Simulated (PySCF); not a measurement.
# Run report: Ge$_{4}$H$_{10}$, geometry relaxation

Ge$_{4}$H$_{10}$, SMILES [GeH3][GeH]([GeH3])[GeH3], computed with PBE0-D3(BJ)/def2-SVP geometry optimisation, gas phase (PySCF 2.14.0).

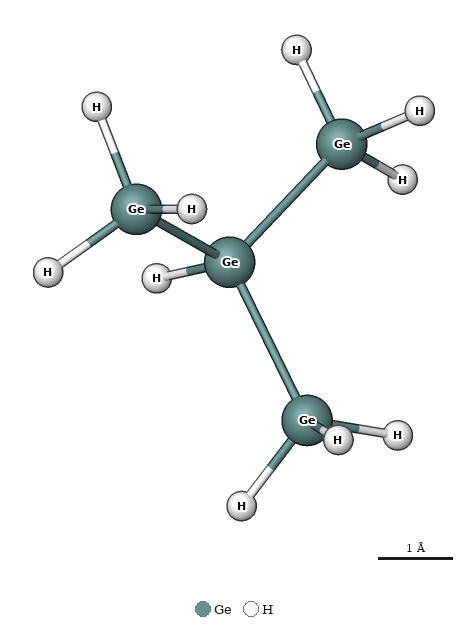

*The starting structure (ball-and-stick view, seen at a tilt). Sticks mark near contacts.*

### Input
```
{"job": {"xc": "PBE0", "basis": "def2-SVP", "d3": "d3bj", "grid": 2, "kind": "geom", "shake": 0.01}, "charge": 0, "multiplicity": 1}
Ge     0.105221    -0.158189    -0.492205
Ge     0.117395     2.260308    -0.422542
Ge     1.891031    -1.165237     0.660145
Ge    -2.037684    -1.037088     0.031823
H      0.302047    -0.499191    -1.975479
H      0.656876     2.822096     0.866543
H      0.970217     2.894155    -1.494468
H     -1.222363     2.890952    -0.570539
H      2.045652    -0.714346     2.116972
H      1.815045    -2.663013     0.746450
H      3.238634    -0.878071     0.055713
H     -2.453953    -0.894253     1.485783
H     -3.210970    -0.370316    -0.740122
H     -2.223627    -2.502417    -0.253663
```

The first line tells a small driver script what to run in PySCF; the rest is the geometry in Å.

Machine: 1 CPU thread, shared host.

Launched with:
```bash
OMP_NUM_THREADS=1 python <driver script> task.json out
```

### The program's output
```
step   0  E = -8311.93786332  max force = 0.020494
step   1  E = -8311.94816330  max force = 0.004914
step   2  E = -8311.94877690  max force = 0.000573
step   3  E = -8311.94884689  max force = 0.000486
step   4  E = -8311.94895352  max force = 0.001213
step   5  E = -8311.94898979  max force = 0.000824
step   6  E = -8311.94904411  max force = 0.000413
step   7  E = -8311.94908566  max force = 0.001227
step   8  E = -8311.94918028  max force = 0.002430
step   9  E = -8311.94928719  max force = 0.002778
step  10  E = -8311.94937695  max force = 0.001779
step  11  E = -8311.94941642  max force = 0.000386
step  12  E = -8311.94942305  max force = 0.000136
optimisation converged
```

### Trajectory as extended XYZ (Å, eV, eV/Å), 8 of the 13 frames kept, from step=0 to step=12
```
14
Properties=species:S:1:pos:R:3:forces:R:3 step=0 energy=-226179.34977
Ge    0.1052   -0.1582   -0.4922   -0.2199   0.4745  -0.5748
Ge    0.1174    2.2603   -0.4225    0.4004  -0.1913   0.1374
Ge    1.8910   -1.1652    0.6602    0.4821   0.0114   0.8741
Ge   -2.0377   -1.0371    0.0318   -1.0524   0.2821   0.0496
H     0.3020   -0.4992   -1.9755    0.0527  -0.0800  -0.2146
H     0.6569    2.8221    0.8665    0.2776   0.0307   0.6813
H     0.9702    2.8942   -1.4945    0.4068  -0.0077  -0.5326
H    -1.2224    2.8910   -0.5705   -1.0538   0.1685  -0.1487
H     2.0457   -0.7144    2.1170   -0.2159   0.2063   0.1578
H     1.8151   -2.6630    0.7464   -0.2750  -0.7443  -0.1169
H     3.2386   -0.8781    0.0557    0.5066   0.2731  -0.4987
H    -2.4539   -0.8942    1.4858    0.1236   0.1678   0.4902
H    -3.2110   -0.3703   -0.7401    0.3374   0.1313  -0.0709
H    -2.2236   -2.5024   -0.2537    0.2298  -0.7222  -0.2332
14
Properties=species:S:1:pos:R:3:forces:R:3 step=2 energy=-226179.64675
Ge    0.0550   -0.1609   -0.6023   -0.0047   0.0239   0.0042
Ge    0.1154    2.2609   -0.4147   -0.0233   0.0154  -0.0231
Ge    1.8711   -1.1696    0.6476    0.0202  -0.0294  -0.0116
Ge   -2.1072   -1.0112    0.0948    0.0051  -0.0119  -0.0282
H     0.2329   -0.5245   -2.0933   -0.0012  -0.0079  -0.0118
H     0.6530    2.6945    0.9612   -0.0002  -0.0214   0.0205
H     1.0243    2.8559   -1.5063    0.0108   0.0046   0.0054
H    -1.3026    2.8419   -0.5857    0.0115  -0.0019  -0.0060
H     1.8799   -0.6433    2.0938   -0.0206   0.0153   0.0164
H     1.7196   -2.7026    0.6855   -0.0024   0.0010  -0.0058
H     3.2228   -0.8253   -0.0067   -0.0007   0.0058   0.0013
H    -2.3379   -0.7792    1.5984    0.0158   0.0194   0.0226
H    -3.2184   -0.2889   -0.6921   -0.0024  -0.0109   0.0115
H    -2.1975   -2.5229   -0.1878   -0.0078  -0.0019   0.0045
14
Properties=species:S:1:pos:R:3:forces:R:3 step=3 energy=-226179.64865
Ge    0.0550   -0.1611   -0.6132   -0.0027   0.0139  -0.0250
Ge    0.1153    2.2597   -0.4178   -0.0044  -0.0084  -0.0054
Ge    1.8668   -1.1691    0.6436   -0.0039  -0.0008   0.0032
Ge   -2.1029   -1.0117    0.0947    0.0075   0.0048  -0.0038
H     0.2347   -0.5256   -2.1040   -0.0040  -0.0060  -0.0061
H     0.6439    2.6746    0.9671    0.0006  -0.0068   0.0243
H     1.0348    2.8618   -1.4955    0.0169   0.0069  -0.0034
H    -1.2986    2.8448   -0.5933   -0.0114   0.0073  -0.0094
H     1.8586   -0.6394    2.0893   -0.0106   0.0048   0.0085
H     1.7165   -2.7011    0.6803   -0.0009  -0.0154  -0.0036
H     3.2213   -0.8209   -0.0003    0.0146   0.0073  -0.0022
H    -2.3145   -0.7675    1.5998    0.0074   0.0120   0.0166
H    -3.2237   -0.2951   -0.6826   -0.0043  -0.0057   0.0047
H    -2.1968   -2.5246   -0.1756   -0.0046  -0.0140   0.0016
14
Properties=species:S:1:pos:R:3:forces:R:3 step=5 energy=-226179.65254
Ge    0.0535   -0.1629   -0.6667    0.0059  -0.0098  -0.0424
Ge    0.1170    2.2534   -0.4279    0.0178  -0.0231   0.0247
Ge    1.8463   -1.1659    0.6239   -0.0236   0.0253   0.0009
Ge   -2.0845   -1.0102    0.1027    0.0044   0.0175   0.0357
H     0.2361   -0.5310   -2.1562   -0.0151   0.0009   0.0063
H     0.5897    2.6042    0.9962   -0.0106   0.0158  -0.0009
H     1.0920    2.8811   -1.4407    0.0092   0.0001   0.0004
H    -1.2821    2.8597   -0.6426   -0.0100   0.0060  -0.0114
H     1.7727   -0.6373    2.0694    0.0095  -0.0129  -0.0013
H     1.7074   -2.6994    0.6494    0.0063  -0.0093  -0.0015
H     3.2186   -0.7984    0.0299    0.0101   0.0015   0.0037
H    -2.2242   -0.7176    1.6096   -0.0109  -0.0079  -0.0063
H    -3.2445   -0.3200   -0.6391    0.0008   0.0022  -0.0078
H    -2.1874   -2.5311   -0.1155    0.0063  -0.0063  -0.0002
14
Properties=species:S:1:pos:R:3:forces:R:3 step=7 energy=-226179.65515
Ge    0.0460   -0.1640   -0.7032    0.0112   0.0027   0.0631
Ge    0.1218    2.2478   -0.4319   -0.0040   0.0158  -0.0184
Ge    1.8317   -1.1645    0.6009    0.0229  -0.0156  -0.0179
Ge   -2.0736   -1.0033    0.1267   -0.0047  -0.0075  -0.0056
H     0.2158   -0.5340   -2.1916   -0.0173   0.0005  -0.0068
H     0.5023    2.5820    1.0236   -0.0090  -0.0038  -0.0037
H     1.1688    2.8760   -1.3713    0.0007  -0.0062   0.0096
H    -1.2534    2.8762   -0.7326    0.0126  -0.0061  -0.0067
H     1.7223   -0.6708    2.0563   -0.0047  -0.0011  -0.0021
H     1.7197   -2.7018    0.5946    0.0006   0.0100  -0.0042
H     3.2157   -0.7682    0.0508   -0.0110   0.0033   0.0009
H    -2.1828   -0.6807    1.6297   -0.0020   0.0002  -0.0040
H    -3.2559   -0.3396   -0.6044    0.0024   0.0005  -0.0041
H    -2.1682   -2.5305   -0.0550    0.0025   0.0075   0.0000
14
Properties=species:S:1:pos:R:3:forces:R:3 step=9 energy=-226179.66063
Ge    0.0200   -0.1586   -0.7056    0.0079   0.0138   0.1428
Ge    0.1321    2.2496   -0.4391   -0.0255   0.0554  -0.0726
Ge    1.8314   -1.1737    0.5495    0.0711  -0.0555  -0.0215
Ge   -2.0751   -0.9900    0.1943   -0.0078  -0.0333  -0.0682
H     0.1374   -0.5305   -2.1971   -0.0064  -0.0024  -0.0226
H     0.2472    2.6086    1.0542   -0.0012  -0.0272   0.0087
H     1.3583    2.8207   -1.1779   -0.0038  -0.0070   0.0130
H    -1.1372    2.9203   -1.0040    0.0231  -0.0138   0.0077
H     1.6877   -0.8033    2.0377   -0.0205   0.0142   0.0047
H     1.7930   -2.7105    0.4270   -0.0127   0.0199  -0.0053
H     3.2083   -0.6818    0.0600   -0.0258   0.0095  -0.0094
H    -2.1847   -0.6203    1.6846    0.0131   0.0181   0.0102
H    -3.2742   -0.3808   -0.5574   -0.0002  -0.0037   0.0099
H    -2.1339   -2.5251    0.0662   -0.0115   0.0119   0.0026
14
Properties=species:S:1:pos:R:3:forces:R:3 step=10 energy=-226179.66307
Ge    0.0096   -0.1552   -0.6843   -0.0001   0.0059   0.0915
Ge    0.1350    2.2544   -0.4432   -0.0173   0.0380  -0.0514
Ge    1.8415   -1.1817    0.5299    0.0503  -0.0374  -0.0092
Ge   -2.0829   -0.9859    0.2215   -0.0026  -0.0233  -0.0561
H     0.1030   -0.5280   -2.1785    0.0021  -0.0022  -0.0155
H     0.1272    2.6342    1.0493    0.0002  -0.0193   0.0095
H     1.4308    2.7919   -1.0810   -0.0017  -0.0025   0.0081
H    -1.0684    2.9340   -1.1267    0.0124  -0.0094   0.0081
H     1.6946   -0.8699    2.0313   -0.0131   0.0104   0.0044
H     1.8314   -2.7123    0.3480   -0.0118   0.0117  -0.0033
H     3.2045   -0.6419    0.0537   -0.0169   0.0079  -0.0093
H    -2.2046   -0.5960    1.7057    0.0115   0.0157   0.0100
H    -3.2813   -0.3963   -0.5467   -0.0012  -0.0022   0.0102
H    -2.1299   -2.5227    0.1134   -0.0118   0.0067   0.0030
14
Properties=species:S:1:pos:R:3:forces:R:3 step=12 energy=-226179.66433
Ge    0.0115   -0.1567   -0.6614    0.0008  -0.0070  -0.0058
Ge    0.1317    2.2560   -0.4441   -0.0039  -0.0027   0.0033
Ge    1.8560   -1.1873    0.5302   -0.0015   0.0037   0.0019
Ge   -2.0909   -0.9847    0.2205   -0.0003   0.0042  -0.0008
H     0.1050   -0.5303   -2.1576    0.0044   0.0008   0.0008
H     0.0983    2.6390    1.0476   -0.0009   0.0005   0.0006
H     1.4394    2.7879   -1.0603    0.0011   0.0012   0.0013
H    -1.0605    2.9275   -1.1516   -0.0012   0.0007  -0.0012
H     1.7210   -0.8831    2.0345    0.0031  -0.0005  -0.0002
H     1.8438   -2.7150    0.3338   -0.0010  -0.0014   0.0004
H     3.2055   -0.6329    0.0359    0.0006  -0.0004  -0.0020
H    -2.2197   -0.5863    1.7030    0.0008   0.0001   0.0004
H    -3.2808   -0.3887   -0.5553    0.0000   0.0013   0.0007
H    -2.1497   -2.5207    0.1172   -0.0021  -0.0005   0.0005
```

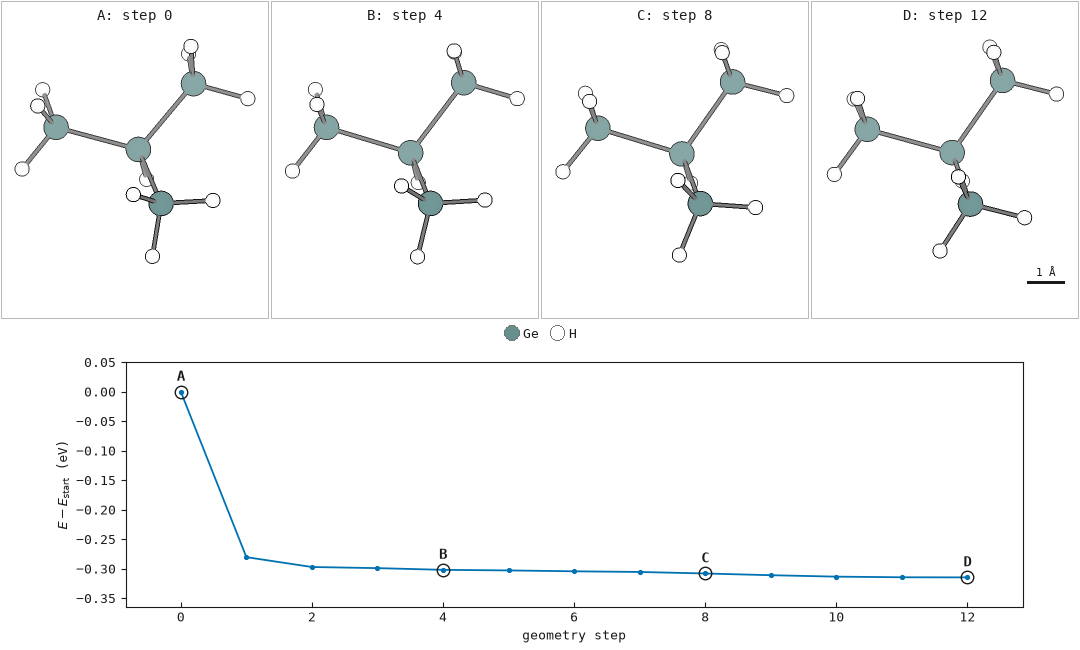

*Frames of the relaxation (ball-and-stick view, seen at a tilt) above the curves, on which the letters mark them (steps are counted from 0).*

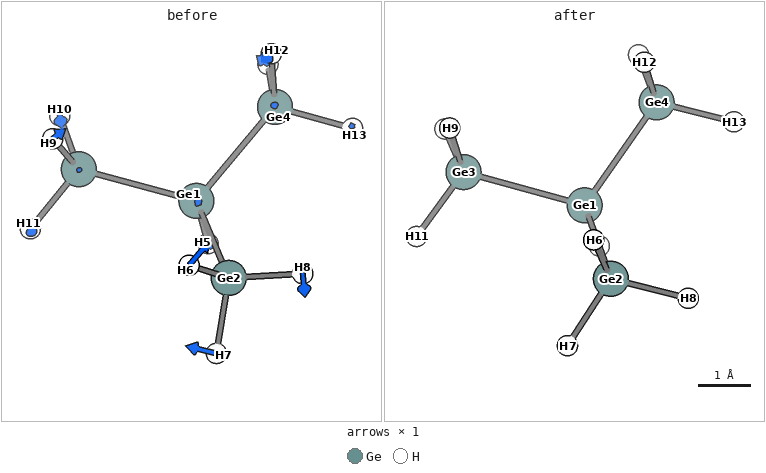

*Before (left) and after (right) the relaxation, at one scale (ball-and-stick view, seen at a tilt). The blue arrows give the displacements, at true length.*

H7 moves most after the best rigid fit: 0.68 Å. By element the largest moves are H 0.68 Å, Ge 0.17 Å. Among the contacts that change: Ge1–Ge3 2.352 → 2.426 Å, Ge2–H8 1.488 → 1.540 Å, Ge1–Ge4 2.375 → 2.426 Å, Ge3–H10 1.502 → 1.540 Å. Among the angles that change: Ge1–Ge4–H12 115.1° → 109.5°, H12–Ge4–H13 103.2° → 108.7°, Ge1–Ge3–H9 114.6° → 109.2°. Over 12 geometry steps the energy falls by 0.315 eV. The largest force component goes from 1.1 to 0.007 eV/Å. (Atoms are counted from 1 in the order of the input.)

### Results in brief

- outcome: converged
- total energy: −8311.949423 hartree
- dipole moment: 0.09 D
- point group: C3
- wall time: 4.2 min
- peak memory: 1.1 GiB

Hardware: one thread of Intel Xeon 6975P-C. The machine was shared with other jobs.
